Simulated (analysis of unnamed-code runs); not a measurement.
# Charge states of Cd_Ga in GaN

Cd on a Ga site (Cd_Ga) in GaN (F4̄3m), in a supercell of 54 atoms. The energies are PBEsol results of GPAW. Formation energies are given with chemical potentials of the pure elements. For Ga that is the Ga-rich limit. Other conditions shift all charge states alike, by an amount that depends on the compounds of Cd too. The solid line is the lowest formation energy, dotted lines continue each charge state, and the slope is the charge.

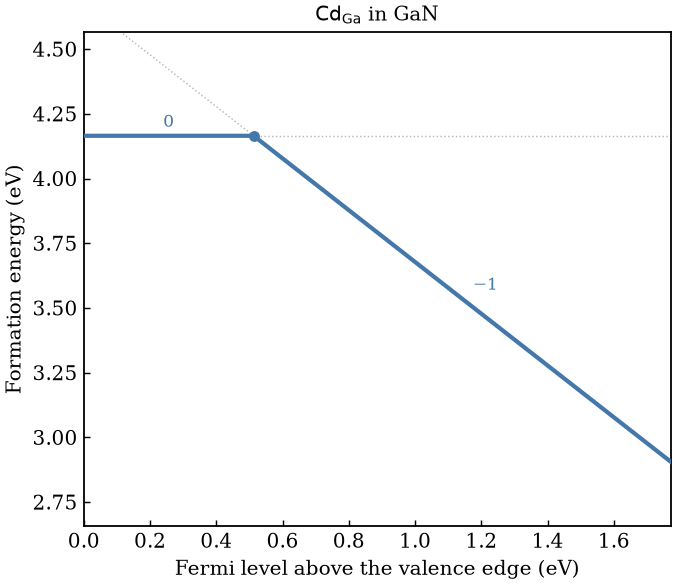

As the Fermi level rises through the gap, the lowest state goes 0 → −1. The transition level is ε(0/−1) = 0.51 eV, counted from the valence edge.

Charge states from 0 to −1 were run. The corrections for finite cell size reach 0.16 eV. PBEsol gives a gap of 1.77 eV, probably less than the measured one, and it can misplace deep levels by several tenths of an eV. Cd is taken from the pure element. If one of its compounds is more stable under these conditions, the defect costs more, by the same amount in every charge state.

Values given without a source come from calculations.

Measured cost of this study's runs, whether or not they are used above (PBEsol, CdGa26N27, 54 atoms), all on 4 MPI ranks of Arm Neoverse V2, shared host:

| program | run | charge | k-mesh | cutoff | wall time |
| --- | --- | --- | --- | --- | --- |
| Quantum ESPRESSO's pw.x and pp.x | relaxation of atoms and post-processing | -1 | – | 544.2 eV | 19 min |
| Quantum ESPRESSO's pw.x and pp.x | SCF and post-processing | -1 | 2×2×2 | 544.2 eV | 7.9 min |
